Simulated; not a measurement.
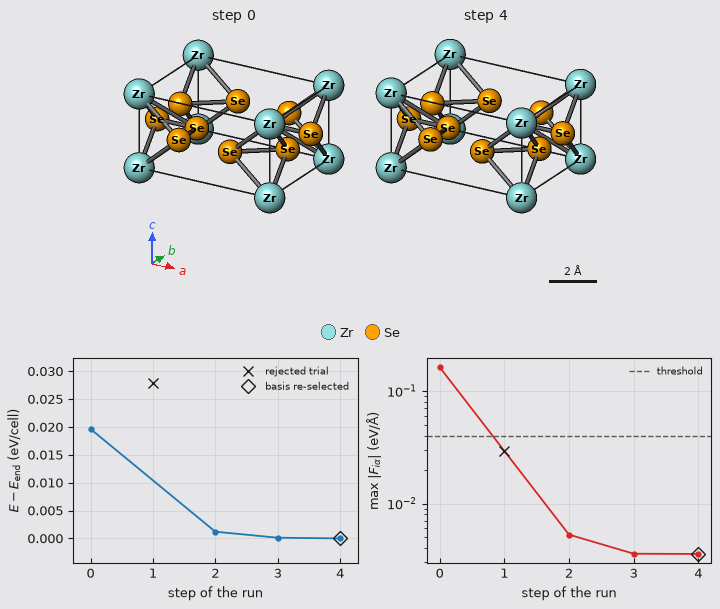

First and last geometry of a relaxation of a crystal of ZrSe₆ (a generated structure, set up in P6/mmm) (coarse preliminary run), with the history of the run. The picture is a ball-and-stick view of the cell of the calculation, seen slightly off an axis.

Level of theory: DFT PBE, scalar-relativistic, plane waves, PAW.

Input file:
```yaml
crystal:
  lattice:
    - [8.3964565682, 0.0, 0.0]
    - [-4.1982282841, 7.2715446898, 0.0]
    - [0.0, 0.0, 3.2680588437]
  atoms:
    - { symbol: Zr, position: [0.0, 0.0, 0.0] }
    - { symbol: Se, position: [0.3039355067, 0.0, 0.5] }
    - { symbol: Se, position: [0.6960644933, 0.0, 0.5] }
    - { symbol: Se, position: [0.0, 0.3039355067, 0.5] }
    - { symbol: Se, position: [0.0, 0.6960644933, 0.5] }
    - { symbol: Se, position: [0.6960644933, 0.6960644933, 0.5] }
    - { symbol: Se, position: [0.3039355067, 0.3039355067, 0.5] }
basis:
  ecutwfc: 420
kpoints:
  mp_grid: { grid: [3, 3, 6] }
hamiltonian:
  xc: pbe
scf:
  occupations: { method: gaussian, width: 0.1 }
  lower_state_search: "off"
output:
  forces: true
  stress: true
  eigenvalues: true
relax:
  adjacent_minimum: "off"
  f_tol: 0.04
  max_steps: 70
  cell: { stress_tol: 0.4 }
```

Run as
```bash
dft run input.yaml --threads 1 --pin off --max-ram 2048MiB --backend cpu --events-out ev --progress --plain --runs-dir out
```

### Read the history and describe the run.

It converged. The energy falls by 19.6 meV per cell of the calculation in 2 accepted moves (4 points after the start). Largest force component: 0.16 eV/Å at the start, 0.0036 eV/Å at the end. The pressure goes from −0.34 to −0.02 GPa. The line search rejected the trial step at point 1 of the run, counted from 0. At 1 point the geometry stayed and the basis and grid were re-selected for the new cell (energy shift of 0.1 meV per cell of the calculation at most each time). The largest moves relative to the cell, 0.021 Å, are those of Se2, Se3, Se4, Se5, Se6 and Se7. Se7 goes along [−1 −1 0]. Zr stays in place. The drawn cell changes as follows: a = b 8.396 → 8.389 Å (−0.1 %), c 3.268 → 3.309 Å (+1.2 %); the volume changes by +1.1 %. Among the contacts that change: Zr1–Zr1 3.268 → 3.309 Å, Se2–Se5 2.552 → 2.529 Å, Zr1–Se2 3.030 → 3.022 Å. The space group stays P6/mmm (No. 191).

The PBE cell relaxation behind this (7 atoms in its input) took 66 s on one thread of Arm Neoverse V1, with a peak memory of 0.5 GiB. The host was shared, so the time is rough. The program was a development build.
